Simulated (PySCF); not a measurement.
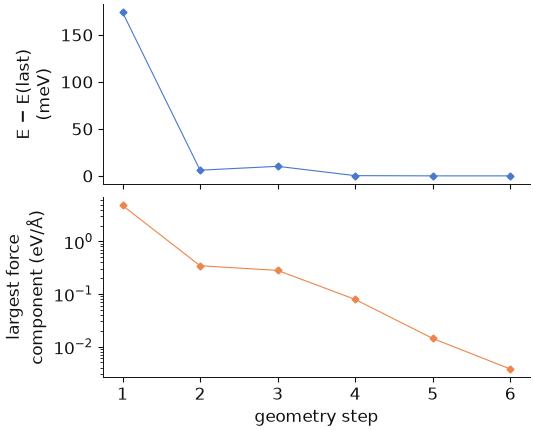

History of a geometry optimisation. The start has point group Cs.

- system: FeO3- molecule (charge −1), multiplicity 2
- method: PySCF 2.14.0, UKS-based PBE, Fe def2-SVPD, O def2-SVPD; non-relativistic Hamiltonian; density fitting

How did it end, and what did it gain?

Answer. The optimisation met its thresholds at geometry 6, counting the start as the first. The energy fell by about 170 meV from the first step to the last, with a rise at step 3. The largest force component goes from about 4.8 eV/Å at the start to 4 × 10⁻³ eV/Å at the end.

Timing: the PySCF run behind this (4 atoms in its input) needed 16 s on 4 threads (processor not recorded).
